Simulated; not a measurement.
System: PaAs₃, space group Pm-3m, 4 atoms in the cell, AuCu3 type.

```cif
data_structure
_symmetry_space_group_name_H-M 'Pm-3m'
_symmetry_Int_Tables_number 221
_cell_length_a 4.4283
_cell_length_b 4.4283
_cell_length_c 4.4283
_cell_angle_alpha 90.000
_cell_angle_beta 90.000
_cell_angle_gamma 90.000
_cell_volume 86.84
loop_
_atom_site_label
_atom_site_type_symbol
_atom_site_symmetry_multiplicity
_atom_site_Wyckoff_symbol
_atom_site_fract_x
_atom_site_fract_y
_atom_site_fract_z
_atom_site_occupancy
Pa1 Pa 1 a 0.00000 0.00000 0.00000 1
As1 As 3 c 0.00000 0.50000 0.50000 1
```

Level of theory: DFT PBE+U, scalar-relativistic, plane waves, PAW, Ueff = 3 eV on Pa f, spin-polarised, 4×4×4 k mesh.

How will the Pa f shell be filled?

Counting eigenvalues over 0.6 as filled, Pa has 1 filled f state (f¹), 1 up and 0 down; the eigenvalues sum to 1.8. The small eigenvalues come from mixing with neighbours' orbitals.

The structure was built from a prototype or by substitution, so it need not be a known phase. The k mesh is coarse for this system. Spin-orbit coupling is left out, which matters for Pa. Open shells can settle in several states, and this one need not be the lowest.

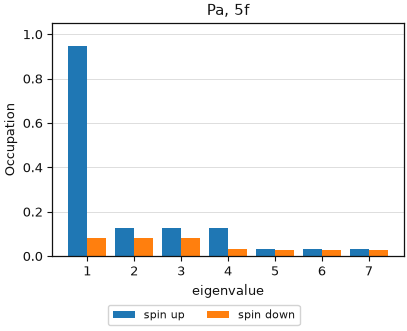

Eigenvalues of the local occupation matrix of the f shell (Löwdin-orthogonalised atomic projectors).

Time and hardware: the PBE+U single point behind this (4 atoms in its input) needed 9.4 s (wall time) on 2 threads (processor not recorded). The program was a development build.
